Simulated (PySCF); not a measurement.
NMR shielding calculation, with input and output: C₃H₁₈GeOSi₄

System: C₃H₁₈GeOSi₄.
Method: GIAO PBE0/6-31G* NMR shielding, non-relativistic, gas phase (PySCF 2.14.0).

The geometry comes from this level: GFN2-xTB. Figures and captions count atoms from 1; the log counts them from 0 in places.

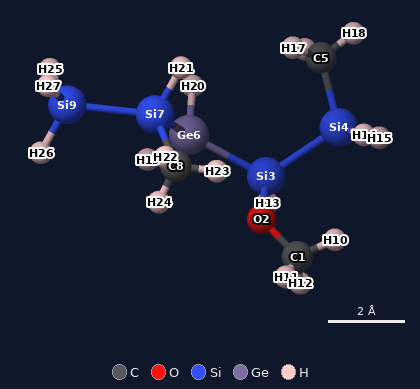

**Figure 1.** The structure as given in the input (ball-and-stick view, seen at a tilt; atoms are numbered from 1 in the order of the input). Sticks mark near contacts.

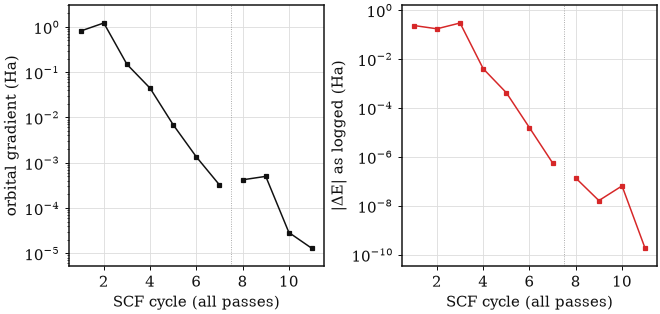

**Figure 2.** Convergence of the self-consistent field: orbital gradient and size of the energy change against the SCF cycle. The dotted line marks the change from a coarse to the final integration grid. The first 7 cycles use a coarse grid, the final grid takes over at cycle 8, and the field converges after 11 cycles in all.

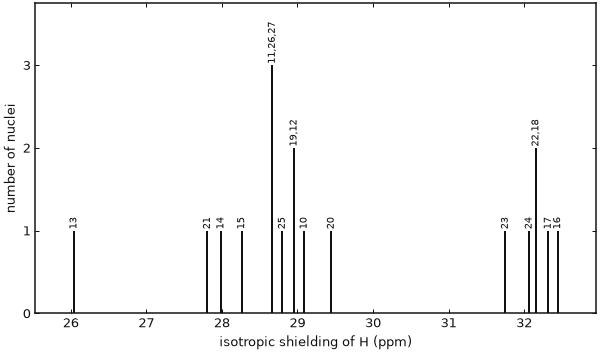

**Figure 3.** Isotropic shieldings of the hydrogen nuclei in this fixed geometry, labelled by atom number; shielding grows to the right, so chemical shift grows to the left. The least shielded is H13 (26.0 ppm), the most shielded H16 (32.4 ppm).

The input and output of the run follow.

## Input file
```
{"job": {"xc": "PBE0", "basis": "6-31G*", "kind": "nmr", "pop": false}, "charge": 0, "multiplicity": 1}
C      1.168512    -3.230202     0.506072
O      0.634420    -2.070373    -0.041010
Si     1.482746    -0.897559    -0.805194
Si     3.127214    -0.015912     0.584899
C      3.026879     1.880288     0.533424
Ge    -0.304883     0.527067    -1.314736
Si    -2.093329     1.075565     0.136360
C     -2.428981    -0.446773     1.233793
Si    -4.035297     1.759521    -0.946724
H      1.973878    -2.993570     1.207005
H      0.374903    -3.760899     1.033030
H      1.571633    -3.875690    -0.278002
H      2.100269    -1.497138    -2.010669
H      2.982915    -0.424941     1.997457
H      4.504071    -0.411237     0.236216
H      3.201142     2.249981    -0.473667
H      2.043972     2.230357     0.840574
H      3.760521     2.343662     1.185533
H     -0.875449     0.158869    -2.676530
H      0.350643     1.832604    -1.743434
H     -1.591478     2.124572     1.053946
H     -3.166643    -0.237593     2.003001
H     -1.520279    -0.782262     1.726674
H     -2.799969    -1.277001     0.638303
H     -3.777606     2.838602    -1.903963
H     -4.664660     0.669943    -1.702421
H     -5.065041     2.256541    -0.027258
```

The first line tells a small driver script what to run in PySCF; the rest is the geometry in Å.

Launch command:
```bash
OMP_NUM_THREADS=1 python <driver script> task.json out
```

## Output
```
coarse grid: 98280 points
cycle   1  E = -3433.9070186173  dE = -2.338e-01  |g| = 8.091e-01  |ddm| = 4.409e+00
cycle   2  E = -3433.7354092318  dE =  1.716e-01  |g| = 1.217e+00  |ddm| = 1.984e+00
cycle   3  E = -3434.0315222269  dE = -2.961e-01  |g| = 1.490e-01  |ddm| = 1.450e+00
cycle   4  E = -3434.0355128886  dE = -3.991e-03  |g| = 4.424e-02  |ddm| = 1.674e-01
cycle   5  E = -3434.0359290949  dE = -4.162e-04  |g| = 6.882e-03  |ddm| = 4.872e-02
cycle   6  E = -3434.0359445103  dE = -1.542e-05  |g| = 1.346e-03  |ddm| = 1.211e-02
cycle   7  E = -3434.0359450703  dE = -5.599e-07  |g| = 3.235e-04  |ddm| = 2.162e-03
final grid: 202272 points
cycle   8  E = -3434.0358746394  dE = -1.351e-07  |g| = 4.200e-04  |ddm| = 2.760e-03
cycle   9  E = -3434.0358746232  dE =  1.619e-08  |g| = 4.997e-04  |ddm| = 1.001e-03
cycle  10  E = -3434.0358746877  dE = -6.452e-08  |g| = 2.881e-05  |ddm| = 5.160e-04
cycle  11  E = -3434.0358746879  dE = -1.783e-10  |g| = 1.280e-05  |ddm| = 4.597e-05
converged SCF energy = -3434.0358746879

GIAO shielding tensors (ppm)
atom      isotropic    diamagn.    paramagn.     s11        s22        s33       span
  0 C      143.461     242.382     -98.921    117.370    118.961    194.051     76.681
  1 O      346.993     400.894     -53.900    302.682    363.309    374.989     72.307
  2 Si     385.426     883.603    -498.177    301.595    366.573    488.111    186.516
  3 Si     476.953     883.479    -406.526    452.490    470.903    507.466     54.975
  4 C      204.272     252.183     -47.911    196.834    204.619    211.363     14.529
  5 Ge    1880.733    2763.459    -882.726   1833.117   1886.742   1922.339     89.222
  6 Si     463.872     883.276    -419.405    437.676    463.885    490.054     52.378
  7 C      200.007     252.412     -52.405    194.330    201.264    204.428     10.098
  8 Si     493.115     881.248    -388.133    481.979    489.397    507.969     25.989
  9 H       29.087      29.306      -0.220     24.514     27.784     34.963     10.449
 10 H       28.637      29.418      -0.781     23.641     26.916     35.355     11.715
 11 H       28.975      28.090       0.885     24.937     26.068     35.920     10.982
 12 H       26.040      30.518      -4.478     23.611     23.898     30.611      6.999
 13 H       27.985      32.071      -4.086     24.833     26.588     32.534      7.700
 14 H       28.260      29.659      -1.399     24.353     26.353     34.073      9.720
 15 H       32.442      31.140       1.302     28.117     30.537     38.672     10.555
 16 H       32.318      33.366      -1.048     26.686     31.523     38.744     12.059
 17 H       32.159      29.286       2.873     26.724     28.727     41.026     14.302
 18 H       28.931      31.851      -2.920     21.315     24.371     41.108     19.793
 19 H       29.446      32.684      -3.239     22.307     24.983     41.048     18.741
 20 H       27.806      32.008      -4.202     24.289     26.380     32.750      8.461
 21 H       32.149      30.851       1.298     26.526     29.288     40.634     14.108
 22 H       31.750      33.909      -2.160     25.567     31.141     38.541     12.974
 23 H       32.064      32.702      -0.638     28.809     29.694     37.690      8.881
 24 H       28.798      29.239      -0.441     24.822     27.213     34.360      9.538
 25 H       28.670      29.662      -0.993     25.056     27.157     33.796      8.741
 26 H       28.691      28.454       0.237     25.001     26.226     34.845      9.844
```

## Summary

| quantity | value |
| --- | --- |
| outcome | converged |
| total energy | −3434.035875 hartree |
| HOMO | −7.24 eV |
| LUMO | −0.96 eV |
| dipole moment | 1.51 D |
| isotropic shielding, C | 143.5 to 204.3 ppm |
| isotropic shielding, O | 347.0 ppm |
| isotropic shielding, Si | 385.4 to 493.1 ppm |
| isotropic shielding, Ge | 1880.7 ppm |
| isotropic shielding, H | 26.0 to 32.4 ppm |
| hardware | 1 CPU thread, shared host |
| wall time | 50 s |
| peak memory | 1.1 GiB |

## Remarks

Spin–orbit coupling is left out, which matters for the heavy atoms.

Hardware used: one thread of Arm Neoverse V2. The machine was shared with other jobs.
